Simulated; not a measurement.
Take the following structure.

```cif
data_structure
_symmetry_space_group_name_H-M 'P 63/m m c'
_symmetry_Int_Tables_number 194
_cell_length_a 3.4872
_cell_length_b 3.4872
_cell_length_c 11.3329
_cell_angle_alpha 90.000
_cell_angle_beta 90.000
_cell_angle_gamma 120.000
_cell_volume 119.35
loop_
_atom_site_label
_atom_site_type_symbol
_atom_site_symmetry_multiplicity
_atom_site_Wyckoff_symbol
_atom_site_fract_x
_atom_site_fract_y
_atom_site_fract_z
_atom_site_occupancy
Cm1 Cm 2 a 0.00000 0.00000 0.00000 1
Cm2 Cm 2 c 0.33333 0.66667 0.25000 1
```

> What would you see if this were drawn?

The element is curium. Space group: P6_3/mmc (No. 194). Lattice: primitive hexagonal. The prototype is double hexagonal close-packed (α-La type). The cell holds four atoms. Each Cm has twelve Cm at 3.48 to 3.49 Å. The bonds build a three-dimensional framework.

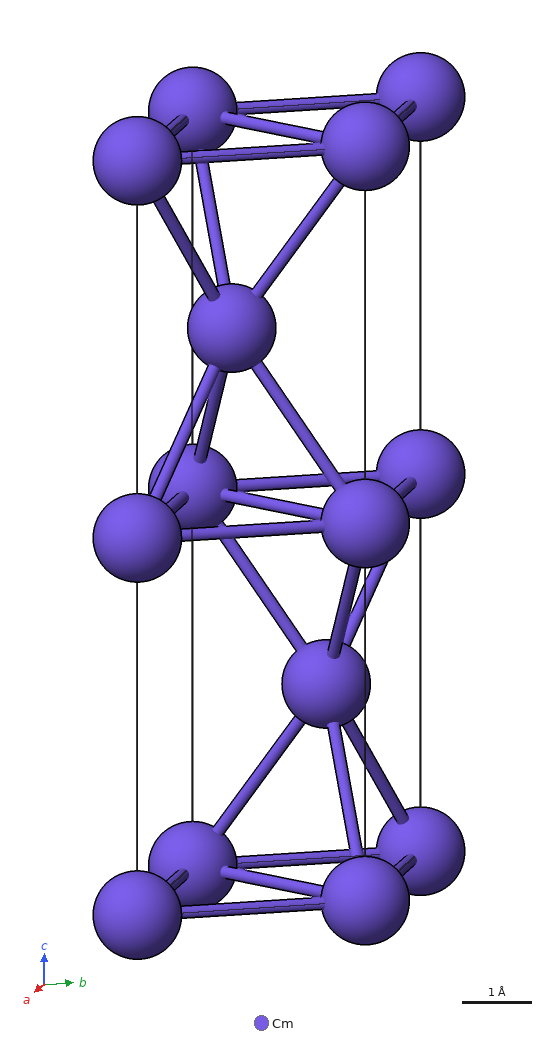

An orthographic ball-and-stick view of the structure, slightly off an axis. Lines trace the edges of the conventional unit cell. Colours: curium blue.

The cell started as a structure type known for this element. The cell was then set to another volume. It was relaxed at fixed volume with DFT PBE, spin-orbit coupling, plane waves, PAW.

Run time: a run of the PBE fixed-volume relaxation with spin-orbit coupling behind this (4 atoms in its input) took 98 s of wall time on 8 threads of Intel Xeon Platinum 8259CL (Skylake/Cascade Lake), with a peak memory of 3.2 GiB. The host was shared, so the time is rough. The program was a development build.
